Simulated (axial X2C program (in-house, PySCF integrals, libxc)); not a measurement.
# BiC⁺: bond curves with and without spin–orbit coupling

Aim: find the lowest determinant of BiC⁺, scan the bond at several levels and fit the constants, once spin-free and once with spin–orbit coupling.

Method: all-electron X2C, Bi dyall-cv3z, C dyall-v3z; program: an in-house X2C program for linear molecules on PySCF integrals.

All values are calculated.

## (1) Set-up

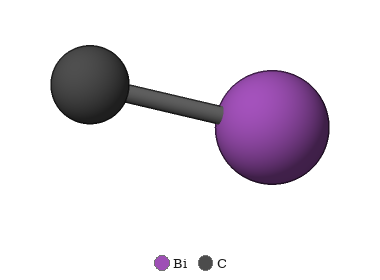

The two atoms at 2.080 Å (bismuth purple, carbon dark grey).

task.json reads:

```json
{"zs": [83, 6], "q": 1, "bas": ["dyall-cv3z", "dyall-v3z"], "levels": ["PBE0", "HF", "r2SCAN"], "cc": true, "r0": 2.08, "thr": -1.0, "nmax": 90, "npts": 10, "nst": 2, "ntry": 6}
```

Keys: zs atomic numbers; q charge; bas basis sets; levels methods (HF also brings MP2); cc coupled cluster on or off; r0 starting distance in Å; thr threshold in hartree for freezing inner shells (an s shell follows its p shell); nmax most natural virtual spinors; npts points asked for on the curve; nst determinants followed; ntry starts of the search.

On the command line:

```bash
> python so2c.py task.json out
```

Spin-free means the one-electron spin-free X2C Hamiltonian; two-component (2c) means X2C with spin–orbit coupling and atomic mean-field two-electron Coulomb and Gaunt terms. Basis: Bi dyall-cv3z contracted to [12s14p10d6f1g], C dyall-v3z contracted to [7s6p2d1f]; Gaussian nuclei, density fitting. Masses: Bi 208.980 u, C 12.000 u.

Notation: σ, π±, δ± give the projection m of an orbital's angular momentum (0, ±1, ±2), α and β its spin, Λ and M_S the sums; ω is the projection of a spinor's total angular momentum and Ω the sum. Logs are in hartree.

The results follow Hamiltonian by Hamiltonian and level by level.

## (2) Which state to follow

Determinants are compared with PBE0 at 2.080 Å.

Spin-free determinants:

| ΔE (eV) | state | open shells |
| --- | --- | --- |
| 0.00 | M_S = 1, Λ = 1 | beyond closed shells: σα, π+α, π+β, π-α |
| 0.25 | M_S = 1, Λ = 0 | beyond closed shells: π+α, π-α |
| 0.45 | M_S = 0, Λ = 1 | beyond closed shells: σβ, π+α, π+β, π-α |
| 0.94 | M_S = 0, Λ = 0 | beyond closed shells: π+β, π-α |
| 0.94 | M_S = 0, Λ = 2 | beyond closed shells: π+α, π+β |
| 1.00 | M_S = 2, Λ = 1 | beyond closed shells: σα, 2 × π+α, π-α |
| 1.84 | M_S = 0, Λ = 0 | closed shell |

Two-component determinants:

| ΔE (eV) | state | open shells |
| --- | --- | --- |
| 0.00 | Ω = 2 | excess of +ω over −ω: ω = 1/2, ω = 3/2 |
| 0.10 | Ω = 1 | excess of +ω over −ω: ω = -1/2, ω = 3/2 |
| 0.73 | Ω = 0 | closed shell |
| 0.87 | Ω = 0 | closed shell |
| 1.36 | Ω = 1 | excess of +ω over −ω: 2 × ω = 1/2 |
| 2.10 | Ω = 3 | excess of +ω over −ω: 2 × ω = 3/2 |
| 2.17 | Ω = 1 | excess of +ω over −ω: 2 × ω = 1/2 |

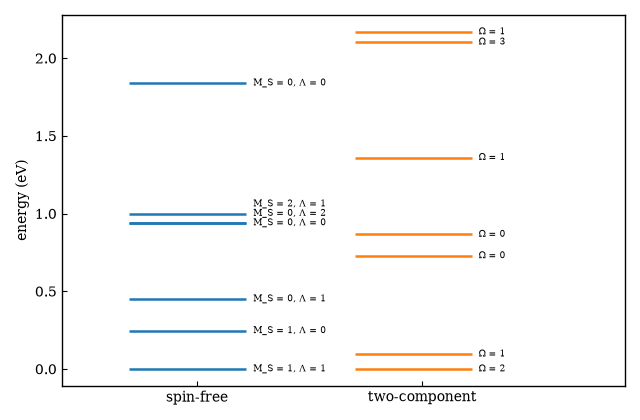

The determinants found, each set from its own lowest.

## (3) PBE0, spin-free

State followed: M_S = 1, Λ = 1 (beyond closed shells: σα, π+α, π+β, π-α). The scan is laid around 2.102 Å, a first estimate of the minimum, and this SCF restarts from the orbitals of the search.

Output at 2.102 Å:

```text
spin-free X2C-1e  PBE0
basis functions 197  fitting functions 1114  grid points 5079
iter        total energy     max residual
   1     -21572.668539486     2.19e+01
   2     -21573.007678753     1.96e-01
   3     -21573.008073080     1.34e-01
   4     -21573.008203863     6.34e-02
   5     -21573.008226838     3.78e-02
   6     -21573.008248243     2.19e-03
   7     -21573.008249007     6.43e-04
   8     -21573.008249535     8.12e-04
   9     -21573.008249620     6.02e-05
  10     -21573.008249634     1.89e-05
  11     -21573.008249635     4.06e-06
converged
one-electron -29713.72909195  Coulomb 8423.85107754  exact exchange -100.59195744  xc functional -307.90947237  nuclear repulsion 125.37119459
```

Along the bond, energies from the lowest point:

| R (Å) | E (eV) | μ (D) | HOMO (eV) | LUMO (eV) | iterations |
| --- | --- | --- | --- | --- | --- |
| 1.829 | 0.5984 | -0.38 | -13.52 | -11.49 | 33 |
| 1.913 | 0.1859 | -0.39 | -13.25 | -11.29 | 26 |
| 1.976 | 0.0420 | -0.38 | -13.08 | -11.16 | 21 |
| 2.039 | 0.0000 | -0.38 | -12.94 | -11.05 | 18 |
| 2.102 | 0.0325 | -0.38 | -12.84 | -10.96 | 11 |
| 2.176 | 0.1378 | -0.39 | -12.75 | -10.87 | 17 |
| 2.249 | 0.2931 | -0.41 | -12.69 | -10.81 | 16 |
| 2.344 | 0.5392 | -0.44 | -12.64 | -10.75 | 16 |
| 2.459 | 0.8764 | -0.47 | -12.61 | -10.71 | 14 |
| 2.627 | 1.3797 | -0.47 | -12.59 | -10.66 | 18 |

Dipoles are positive if C is the positive end and refer to the centre of mass.

Outer orbitals at the reference distance:

```json
{"symmetry": "σα", "occupied": "yes", "ε (eV)": "-25.68", "atomic character": "42% C s, 42% Bi s, 7% C p"}
{"symmetry": "σβ", "occupied": "yes", "ε (eV)": "-24.43", "atomic character": "64% Bi s, 21% C s, 11% C p"}
{"symmetry": "σα", "occupied": "yes", "ε (eV)": "-21.13", "atomic character": "38% Bi s, 35% C s, 12% Bi p"}
{"symmetry": "σβ", "occupied": "yes", "ε (eV)": "-18.76", "atomic character": "46% C s, 25% Bi p, 20% Bi s"}
{"symmetry": "σα", "occupied": "yes", "ε (eV)": "-14.94", "atomic character": "60% C p, 29% Bi p, 6% Bi s"}
{"symmetry": "π+α", "occupied": "yes", "ε (eV)": "-14.10", "atomic character": "69% C p, 26% Bi p, 2% Bi d"}
{"symmetry": "π-α", "occupied": "yes", "ε (eV)": "-14.10", "atomic character": "69% C p, 26% Bi p, 2% Bi d"}
{"symmetry": "π+β", "occupied": "yes", "ε (eV)": "-12.84", "atomic character": "78% Bi p, 19% C p"}
{"symmetry": "π-β", "occupied": "no", "ε (eV)": "-10.96", "atomic character": "78% Bi p, 20% C p"}
{"symmetry": "σβ", "occupied": "no", "ε (eV)": "-10.09", "atomic character": "48% C p, 30% Bi p, 15% C s"}
{"symmetry": "π-α", "occupied": "no", "ε (eV)": "-9.37", "atomic character": "69% Bi p, 25% C p, 3% Bi d"}
{"symmetry": "π+α", "occupied": "no", "ε (eV)": "-9.37", "atomic character": "69% Bi p, 25% C p, 3% Bi d"}
```

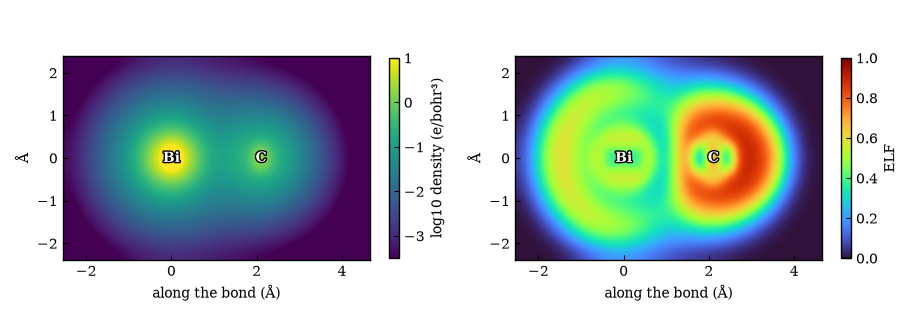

PBE0 fields in a plane through the axis, from a grid of 0.3 Å; Bi lies at z = 0 and C at z = 2.102 Å; the ELF is damped to zero where the density is low.

Re = 2.040 Å, ωe = 667 cm⁻¹, ωexe = 3.52 cm⁻¹, Be = 0.3571 cm⁻¹, De = 2.73 eV, μ = -0.38 D. ⟨S²⟩ = 2.25 against 2.00 for a pure state, so this determinant mixes spins.

## (4) HF, spin-free

The SCF at the reference distance of 2.102 Å:

```text
spin-free X2C-1e  HF
basis functions 197  fitting functions 1114  grid points 5079
iter        total energy     max residual
   1     -21566.874649595     6.47e-01
   2     -21566.918064125     2.22e-02
   3     -21566.925393732     7.24e-02
   4     -21566.929602585     5.98e-02
   5     -21566.931113889     1.51e-02
   6     -21566.931771417     1.61e-02
   7     -21566.931866307     6.98e-03
   8     -21566.931904303     1.25e-03
   9     -21566.931906385     6.52e-04
  10     -21566.931906814     6.66e-05
  11     -21566.931906873     8.76e-05
  12     -21566.931906895     4.83e-05
  13     -21566.931906899     4.95e-06
  14     -21566.931906899     7.90e-06
  15     -21566.931906899     2.86e-06
converged
one-electron -29713.44873671  Coulomb 8423.75713254  exact exchange -402.61149732  xc functional 0.00000000  nuclear repulsion 125.37119459
```

Re = 2.080 Å, ωe = 675 cm⁻¹, ωexe = 3.36 cm⁻¹, Be = 0.3434 cm⁻¹, De = 1.05 eV, μ = -0.65 D. ⟨S²⟩ = 2.75 against 2.00 for a pure state, so this determinant mixes spins.

## (5) r2SCAN, spin-free

The SCF at the reference distance of 2.102 Å:

```text
spin-free X2C-1e  r2SCAN
basis functions 197  fitting functions 1114  grid points 5079
iter        total energy     max residual
   1     -21573.271984203     4.18e-01
   2     -21573.275863458     6.95e-03
   3     -21573.276002167     1.89e-02
   4     -21573.276052432     1.58e-02
   5     -21573.276065630     2.12e-03
   6     -21573.276066698     1.15e-03
   7     -21573.276067045     4.03e-04
   8     -21573.276067120     2.87e-04
   9     -21573.276067134     5.05e-05
  10     -21573.276067135     1.66e-05
converged
one-electron -29713.04726057  Coulomb 8423.16604924  exact exchange 0.00000000  xc functional -408.76605040  nuclear repulsion 125.37119459
```

Re = 2.054 Å, ωe = 657 cm⁻¹, ωexe = 3.48 cm⁻¹, Be = 0.3522 cm⁻¹, De = 2.75 eV, μ = -0.21 D. ⟨S²⟩ = 2.27 against 2.00 for a pure state, so this determinant mixes spins.

## (6) Correlated methods, spin-free

Correlated methods: 8 electrons correlated (frozen shells, counted by type: Bi 5 s, 4 p, 3 d, 1 f; C 1 s), 226 virtual spinors in MP2, 90 natural virtuals in coupled cluster.

Output of the correlated part at 2.102 Å:

```text
correlated 8  virtual 226  natural virtual 90  E(MP2) -0.143110325  MP2 remainder -0.003642883
iter   CCSD correlation   residual
   1     -0.155378372   1.19e-01
   2     -0.163085924   7.05e-02
   3     -0.167442482   4.89e-02
   4     -0.171245893   3.42e-02
   5     -0.172839841   1.74e-02
   6     -0.173177062   9.67e-03
   7     -0.173496428   6.09e-03
   8     -0.173469709   2.73e-03
   9     -0.173519342   1.53e-03
  10     -0.173520277   8.06e-04
  11     -0.173532393   4.05e-04
  12     -0.173530960   1.87e-04
  13     -0.173535565   1.00e-04
  14     -0.173538456   4.65e-05
  15     -0.173540353   2.39e-05
  16     -0.173540771   1.24e-05
  17     -0.173540418   7.02e-06
  18     -0.173540227   3.43e-06
  19     -0.173540110   1.65e-06
  20     -0.173540125   1.02e-06
(T) -0.010553586  T1 0.1101  D1 0.1822  max T2 0.118
```

T1 in the output is the amplitude norm over the root of the electron number; divide by √2 for the Lee–Taylor value.

MP2: No constants are quoted: the reference is strongly spin-contaminated.

CCSD: Re = 2.051 Å, ωe = 678 cm⁻¹, ωexe = 3.51 cm⁻¹, Be = 0.3532 cm⁻¹, De = 2.13 eV. T1 at Re = 0.079 (Lee–Taylor, the printed value over √2).

CCSD(T): Re = 2.052 Å, ωe = 675 cm⁻¹, ωexe = 3.82 cm⁻¹, Be = 0.3529 cm⁻¹, De = 2.34 eV. T1 at Re = 0.079 (Lee–Taylor, the printed value over √2).

## (7) A higher determinant, spin-free

State: M_S = 1, Λ = 0 (beyond closed shells: π+α, π-α).

Output at the reference distance:

```text
spin-free X2C-1e  PBE0
basis functions 197  fitting functions 1114  grid points 5079
iter        total energy     max residual
   1     -21572.645876840     2.22e+01
   2     -21573.000274747     2.13e-01
   3     -21573.000588112     1.47e-02
   4     -21573.000731296     6.49e-02
   5     -21573.000833755     5.69e-03
   6     -21573.000929778     1.83e-02
   7     -21573.000936356     4.63e-03
   8     -21573.000936927     7.20e-04
   9     -21573.000937002     7.31e-04
  10     -21573.000937014     4.02e-05
  11     -21573.000937015     2.98e-05
  12     -21573.000937015     6.46e-06
converged
one-electron -29713.67058628  Coulomb 8423.79576636  exact exchange -100.58718255  xc functional -307.91012913  nuclear repulsion 125.37119459
```

| R (Å) | E above the lowest PBE0 point (eV) |
| --- | --- |
| 1.829 | 1.629 |
| 1.913 | 0.903 |
| 1.976 | 0.557 |
| 2.039 | 0.343 |
| 2.102 | 0.231 |
| 2.176 | 0.203 |
| 2.249 | 0.256 |
| 2.344 | 0.412 |
| 2.459 | 0.690 |

Re = 2.161 Å, ωe = 620 cm⁻¹, ωexe = 2.42 cm⁻¹, Be = 0.318 cm⁻¹, μ = -0.74 D. Te = 0.20 eV.

## (8) The spin-free curves together

Energy (eV) of the followed determinant, spin-free, from each level's lowest point:

| R (Å) | PBE0 | HF | MP2 (spin-contaminated) | CCSD | CCSD(T) | r2SCAN |
| --- | --- | --- | --- | --- | --- | --- |
| 1.829 | 0.598 | 0.870 | 0.737 | n/a | n/a | 0.667 |
| 1.913 | 0.186 | 0.335 | 0.268 | 0.229 | 0.232 | 0.224 |
| 1.976 | 0.042 | 0.115 | 0.081 | 0.059 | 0.061 | 0.060 |
| 2.039 | 0.000 | 0.012 | 0.000 | 0.000 | 0.000 | 0.000 |
| 2.102 | 0.033 | 0.000 | 0.002 | 0.022 | 0.021 | 0.018 |
| 2.176 | 0.138 | 0.071 | 0.084 | 0.121 | 0.117 | 0.109 |
| 2.249 | 0.293 | 0.208 | 0.231 | 0.276 | 0.268 | 0.253 |
| 2.344 | 0.539 | 0.441 | 0.492 | n/a | n/a | 0.487 |
| 2.459 | 0.876 | 0.754 | 0.893 | n/a | n/a | 0.812 |
| 2.627 | 1.380 | 1.129 | 1.512 | n/a | n/a | 1.297 |

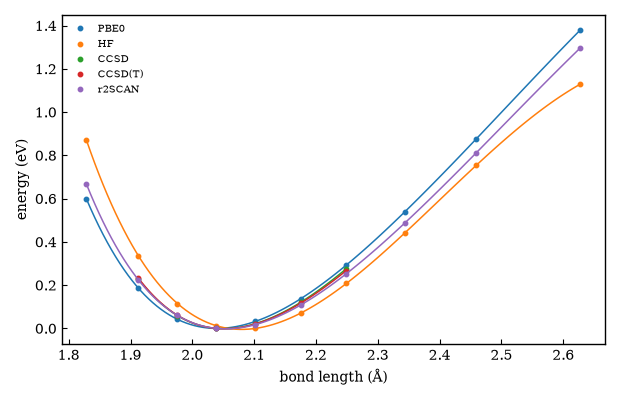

Curves of the followed state, spin-free, each from its own lowest point. Left out: MP2.

(Continued in part 2 of 2.)

Time and hardware: 13 timed runs behind this (inputs of 2 atoms) needed 6.7 to 36 s of wall time each (median 16 s), on one thread of Arm Neoverse V1. The hosts were shared with other jobs.
